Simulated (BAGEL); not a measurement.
**UHF/cc-pVTZ (density fitting with qzvpp-jkfit) run of BH2 (boron dihydride)**

Aim: the electronic atomisation energy of BH2 (boron dihydride) at UHF/cc-pVTZ (density fitting with qzvpp-jkfit), from 3 runs. 

The results are computed with BAGEL 1.2.2.

12 further runs of the same task are left out: 12 set aside as unsound or not needed.

## Step 1: The system as given

BH2: 3 atoms, total charge 0, spin state doublet. SMILES: `[BH2]`. The shape is that of a GFN2-xTB optimisation.

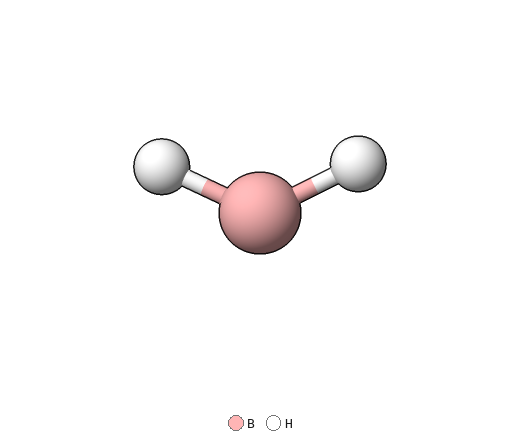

Viewed from a chosen angle; boron pink, hydrogen white.

## Step 2: A single-point energy at UHF/cc-pVTZ (density fitting with qzvpp-jkfit)

input.json reads:

```json
{ "bagel" : [

{
  "title" : "molecule",
  "basis" : "cc-pvtz.json",
  "df_basis" : "qzvpp-jkfit",
  "angstrom" : true,
  "geometry" : [
    { "atom" : "B", "xyz" : [    0.262840,   -0.166230,    0.128640 ] },
    { "atom" : "H", "xyz" : [    0.280020,    0.985320,    0.260980 ] },
    { "atom" : "H", "xyz" : [   -0.542860,   -0.819090,   -0.389630 ] }
  ]
},
{ "title" : "uhf", "charge" : 0, "nopen" : 1 },
{ "title" : "print", "file" : "orbitals.molden", "orbitals" : true }

]}
```

The basis set cc-pVTZ is read from a file made from the Basis Set Exchange's data (not shown).

Command:

```bash
BAGEL_NUM_THREADS=1 BAGEL input.json > input.out
```

Output:

```text
* using 1 threads per process

  ===============================================================
  ===============================================================

  *** Geometry ***

  { "atom" : "B", "xyz" : [      0.496696,     -0.314129,      0.243094 ] },
  { "atom" : "H", "xyz" : [      0.529161,      1.861985,      0.493181 ] },
  { "atom" : "H", "xyz" : [     -1.025857,     -1.547856,     -0.736294 ] },

  Number of auxiliary basis functions:      111

  Since a DF basis is specified, we compute 2- and 3-index integrals:
    o Being stored without compression. Storage requirement is 0.003 GB

  Number of basis functions:       58
  Number of electrons      :        7

    * METHOD: MOLECULE                             0.03

  *** Open-shell HF ***

  === Nuclear Repulsion ===
     4.8182438468

      * DIIS with orbital gradients will be used.

  === UHF iteration (cc-pvtz.json) ===
      0        -25.72779097          0.02333363           0.00
      1        -25.75488726          0.00805726           0.00
      2        -25.75872373          0.00330559           0.01
      3        -25.75969762          0.00072700           0.00
      4        -25.75978034          0.00008506           0.00
      5        -25.75978584          0.00002524           0.00
      6        -25.75978664          0.00000937           0.00
      7        -25.75978675          0.00000306           0.00
      8        -25.75978676          0.00000101           0.00
      9        -25.75978676          0.00000026           0.00
     10        -25.75978676          0.00000003           0.01
     11        -25.75978676          0.00000001           0.00
    * SCF iteration converged.

    * S^2 (UHF) is 0.7536

    * Permanent dipole moment:
           (    0.141463,    -0.089498,     0.069234) a.u.

    * METHOD: UHF                                  0.09

    * METHOD: PRINT                                0.01

  ===============================================================
```

It took 0.4 s on 1 thread of Intel Xeon Platinum 8488C (Sapphire Rapids), shared host.

## Step 3: The B atom

calc.json reads:

```json
{ "bagel" : [

{
  "title" : "molecule",
  "basis" : "cc-pvtz.json",
  "df_basis" : "qzvpp-jkfit",
  "angstrom" : true,
  "geometry" : [
    { "atom" : "B", "xyz" : [    0.000000,    0.000000,    0.000000 ] }
  ]
},
{ "title" : "uhf", "nopen" : 1 },
{ "title" : "print", "file" : "orbitals.molden", "orbitals" : true }

]}
```

The basis set cc-pVTZ is read from a file made from the Basis Set Exchange's data (not shown).

Command:

```bash
BAGEL_NUM_THREADS=1 BAGEL calc.json > calc.out
```

Output:

```text
* using 1 threads per process

  ===============================================================
  ===============================================================

  *** Geometry ***

  { "atom" : "B", "xyz" : [      0.000000,      0.000000,      0.000000 ] },

  Number of auxiliary basis functions:       75

  Since a DF basis is specified, we compute 2- and 3-index integrals:
    o Being stored without compression. Storage requirement is 0.001 GB

  Number of basis functions:       30
  Number of electrons      :        5

    * METHOD: MOLECULE                             0.02

  *** Open-shell HF ***

  === Nuclear Repulsion ===
     0.0000000000

      * DIIS with orbital gradients will be used.

  === UHF iteration (cc-pvtz.json) ===
      0        -24.51049086          0.00657583           0.00
      1        -24.52687391          0.00359225           0.00
      2        -24.53064790          0.00189466           0.00
      3        -24.53204388          0.00013303           0.00
      4        -24.53206248          0.00005197           0.00
      5        -24.53206652          0.00000732           0.00
      6        -24.53206675          0.00000132           0.00
      7        -24.53206676          0.00000016           0.00
      8        -24.53206676          0.00000003           0.00
      9        -24.53206676          0.00000000           0.00
    * SCF iteration converged.

    * S^2 (UHF) is 0.7604

    * Permanent dipole moment:
           (   -0.000000,     0.000000,    -0.000000) a.u.

    * METHOD: UHF                                  0.03

    * METHOD: PRINT                                0.00

  ===============================================================
```

It took 0.28 s on 1 thread of Intel Xeon Platinum 8488C (Sapphire Rapids), shared host.

## Step 4: The H atom at the same level

job.json reads:

```json
{ "bagel" : [

{
  "title" : "molecule",
  "basis" : "cc-pvtz.json",
  "df_basis" : "qzvpp-jkfit",
  "angstrom" : true,
  "geometry" : [
    { "atom" : "H", "xyz" : [       0.000000,       0.000000,       0.000000 ] }
  ]
},

{ "title" : "uhf", "nopen" : 1 },

{ "title" : "print", "file" : "orbitals.molden", "orbitals" : true }

]}
```

The basis set cc-pVTZ is read from a file made from the Basis Set Exchange's data (not shown).

Run the same way, it converges to -0.49981 Eh (log not shown).

## Step 5: What came out

At UHF/cc-pVTZ (density fitting with qzvpp-jkfit):

| quantity | value |
| --- | --- |
| molecule: total energy | -25.75979 Eh |
| molecule: dipole moment | 0.46 D |
| molecule: ⟨S²⟩ | 0.754 |
| B atom: total energy | -24.53207 Eh |
| B atom: dipole moment | 0.00 D |
| B atom: ⟨S²⟩ | 0.760 |
| H atom: total energy | -0.49981 Eh |
| H atom: dipole moment | 0.00 D |
| H atom: ⟨S²⟩ | 0.750 |
| electronic atomisation energy | 6.207 eV |

**Reading.** Taking the molecule apart into free atoms costs 6.21 eV (599 kJ/mol), before zero-point energy and without spin-orbit coupling. Hartree–Fock lacks the correlation of the bonding pairs, which as a rule makes this value much too low; in minimal bases other errors can mask that.
